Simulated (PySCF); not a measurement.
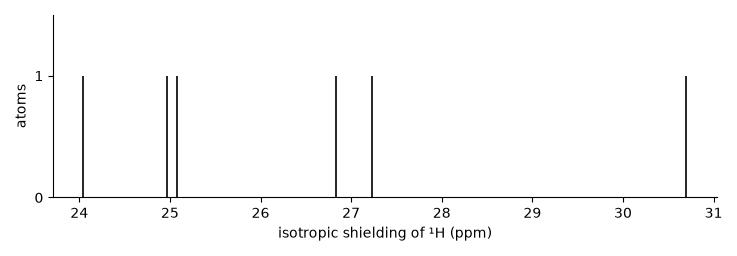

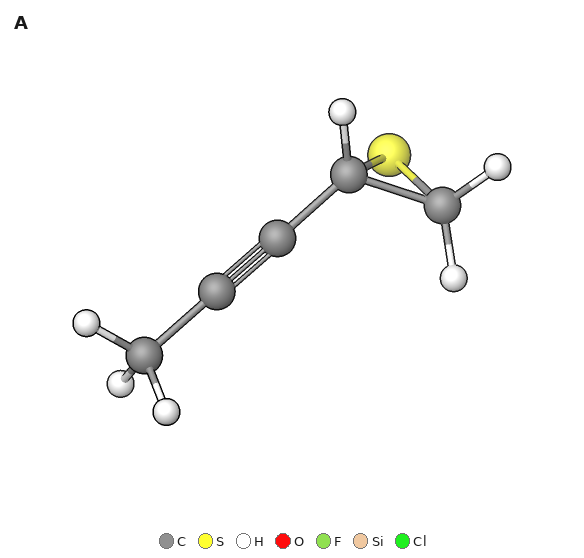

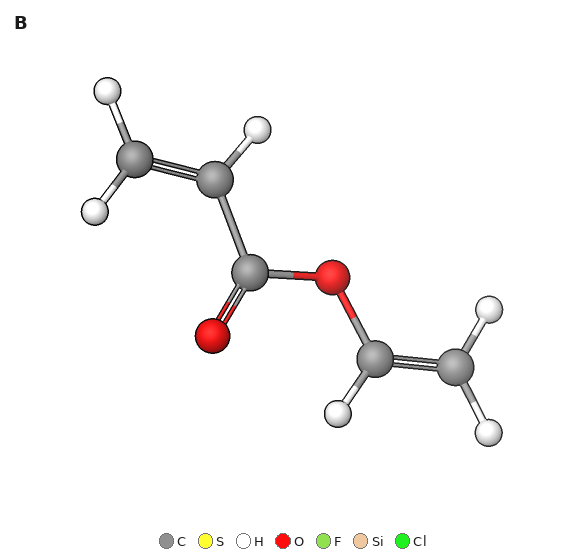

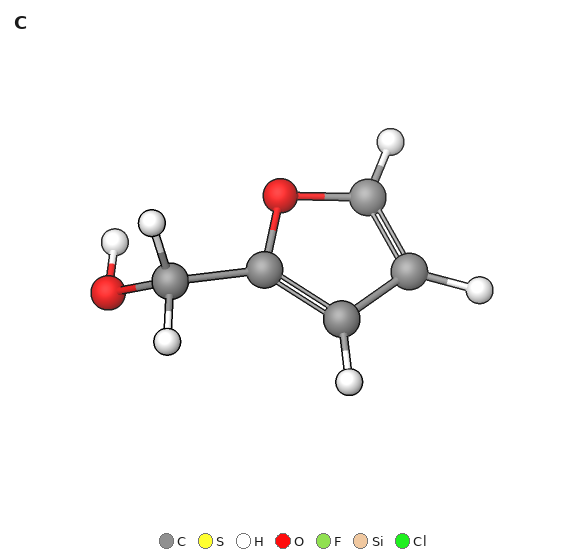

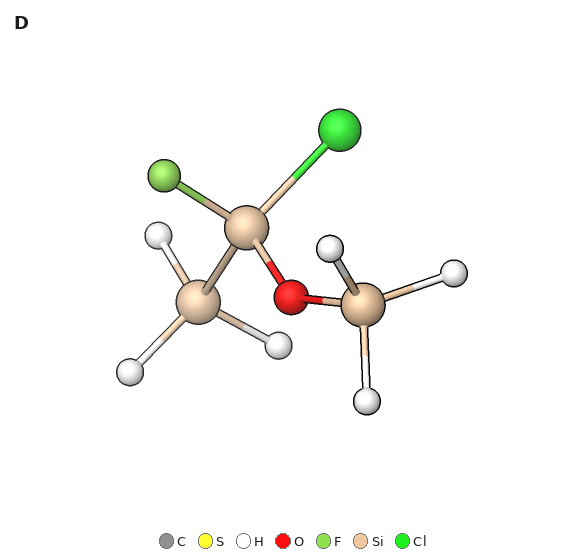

The sticks are computed shieldings of one of the molecules, for one fixed geometry (PBE0-D3(BJ)/def2-SVP) with near-equal lines merged to their mean. Low shielding means a high chemical shift. Method: GIAO BHandHLYP/pcSseg-1 NMR shielding, non-relativistic, gas phase (PySCF 2.14.0).

**Match the spectrum to a structure.**

C, `OCc1ccco1`. Its 6 H atoms give lines at 24.04, 24.97, 25.08, 26.84, 27.23, 30.70 ppm.

Time and hardware: 4 timed runs behind this (BHandHLYP/pcSseg-1 NMR shielding; inputs of 12 to 13 atoms) took 9.6 to 14 s of wall time each, on one thread (processor not recorded).
